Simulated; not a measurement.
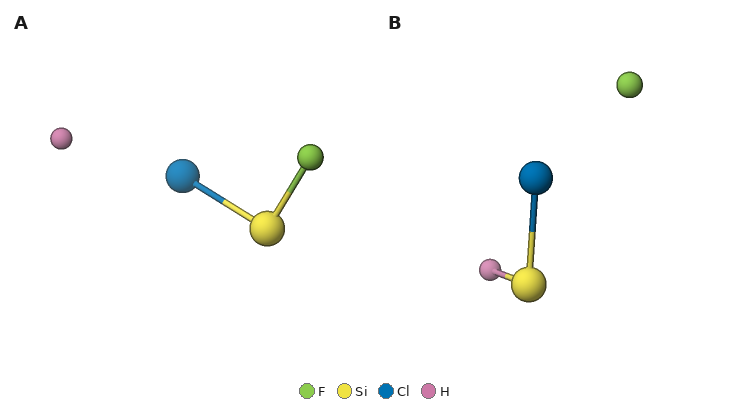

2 stationary structures of one formula. State: charge −1, singlet. Geometries: PBE-D4/def2-SVPD. Electronic energies: PBE-D4/def2-SVPD, without zero-point energy. No frequency run is at hand to confirm each as a minimum.

> Which is lowest in energy, and by how much?

A is lowest (C1); B lies 12.5 kJ/mol above it (C1).

Of two timed runs behind this (inputs of 4 atoms), the shorter took 8 s of wall time and the longer 12 s, on 2 threads of Arm Neoverse V1. The hosts were shared, and the program was a development build.
